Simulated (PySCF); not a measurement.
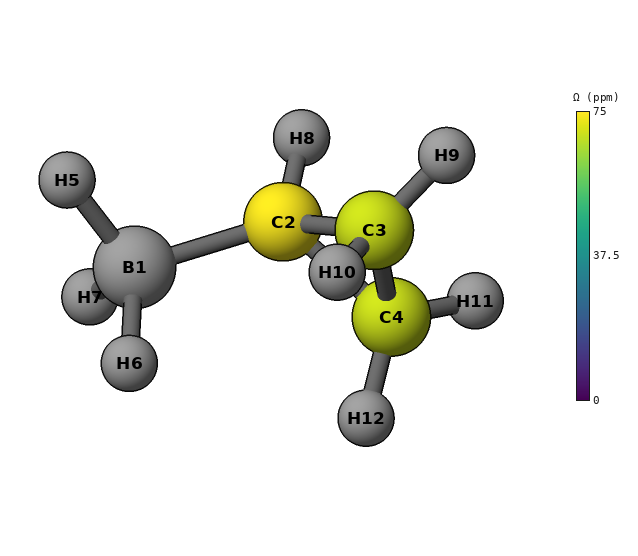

The C atoms are coloured by the span of their shielding tensor. The species has charge −1 and is a spin singlet. The geometry was computed by an optimisation with PBE0-D3(BJ)/def2-SVP. No frequency run is at hand to confirm it as a minimum. Method: GIAO PBE0/pcSseg-1 NMR shielding, non-relativistic, gas phase (PySCF 2.14.0). Principal shieldings σ11 ≤ σ22 ≤ σ33, span Ω = σ33 − σ11, skew κ = 3(σiso − σ22)/Ω.

Give the shielding tensors of the C atoms.

```json
{"atom": "C2", "σ11": "145.5", "σ22": "171.7", "σ33": "219.7", "σiso": "178.9", "Ω": "74.1", "κ": "0.29"}
{"atom": "C3, C4", "σ11": "144.9", "σ22": "170.9", "σ33": "214.2", "σiso": "176.7", "Ω": "69.2", "κ": "0.25"}
```

Shieldings and span in ppm.

The PBE0/pcSseg-1 NMR shielding run behind this (12 atoms in its input) took 6.1 s on one thread (processor not recorded).
